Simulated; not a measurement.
# NaTiPt3: what a guessed cell relaxes into

Where does this trial cell of NaTiPt3 go when cell and atoms are let free?

Computed with an electronic-structure code (DFT PBE, scalar-relativistic, plane waves, PAW, unless a step's input says otherwise).

2 further runs of the same task are left out: 2 that didn't finish.

## Step 1: The structure to begin with

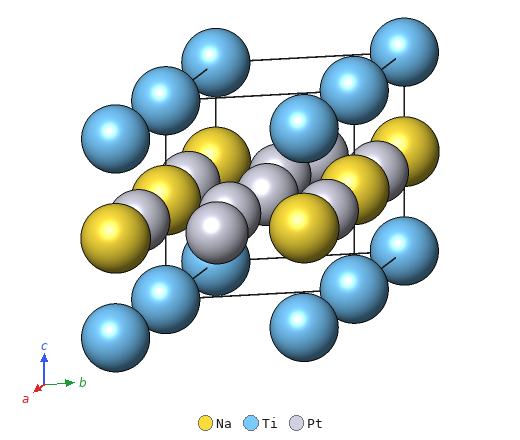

Start, viewed slightly off an axis; sodium yellow, titanium blue, platinum light grey. 2×1×1 cells are drawn. Atoms on the faces are drawn again on the opposite ones.

Coordinates:

```xyz
5
Lattice="4.6861 0.0000 0.0000 -2.3430 4.0582 0.0000 0.0000 0.0000 4.8718" Properties=species:S:1:pos:R:3 pbc="T T T"
Na    0.0000    0.0000    2.4359
Ti    0.0000    0.0000    0.0000
Pt    2.5215    0.0000    2.4359
Pt   -1.2607    2.1837    2.4359
Pt    1.0823    1.8746    2.4359
```

The cell is invented: random cell by space group and Wyckoff sites (P-62m, No. 189). Its size is a rough estimate.

## Step 2: The guess as it stands, on a coarse mesh

File input.yaml:

```yaml
crystal:
  lattice:
    - [4.68606014, 0.0, 0.0]
    - [-2.34303007, 4.05824712, 0.0]
    - [0.0, 0.0, 4.87179803]
  atoms:
    - { symbol: Na, position: [0.0, 0.0, 0.5] }
    - { symbol: Ti, position: [0.0, 0.0, 0.0] }
    - { symbol: Pt, position: [0.53808319, 0.0, 0.5] }
    - { symbol: Pt, position: [0.0, 0.53808319, 0.5] }
    - { symbol: Pt, position: [0.46191681, 0.46191681, 0.5] }
basis:
  ecutwfc: 420
kpoints:
  mp_grid: { grid: [6, 6, 4] }
hamiltonian:
  xc: pbe
scf:
  occupations: { method: gaussian, width: 0.1 }
  lower_state_search: "off"
output:
  forces: true
  stress: true
  eigenvalues: true
```

Command:

```console
dft run input.yaml --threads 1 --pin off --max-ram 2560MiB --backend cpu --events-out ev --progress --plain --runs-dir out
```

The log of the run, cut to the lines that bear on the results:

```text
[...]
SCF converged after 11 iterations
Free energy (F): -41544.537163 eV
[...]
E sigma→0 (E₀):  -41544.506515 eV
Entropy (-TS):   -0.061296 eV (-12.259 meV/atom)
Fermi energy:    14.569790 eV
[...]
--- Forces (eV/Å), atoms counted from 1 ---
  atom   1  Na     0.00000000    -0.00000000     0.00000000
  atom   2  Ti     0.00000000     0.00000000     0.00000000
  atom   3  Pt    -1.42419082    -0.00000000     0.00000000
  atom   4  Pt     0.71209541    -1.23338543     0.00000000
  atom   5  Pt     0.71209541     1.23338543     0.00000000
[...]
--- Stress (GPa, compression-positive) ---
       79.628723       0.000000       0.000000
       -0.000000      79.628723       0.000000
        0.000000       0.000000      -2.098284
  P = ⅓ Tr σ = 52.3864 GPa (523.864 kbar)
--- Band table (eV; the first three rows and the last of 21) ---
[...]
```

Run time: 8.1 s. Hardware: 1 thread of Arm Neoverse V2, shared host; peak memory 0.35 GiB.

The probe gives pressure 52.4 GPa, largest force 1.42 eV/Å, gap on this mesh none (metal). A guess like this is first relaxed loosely on the coarse mesh.

(Part 1 of 3 ends here.)
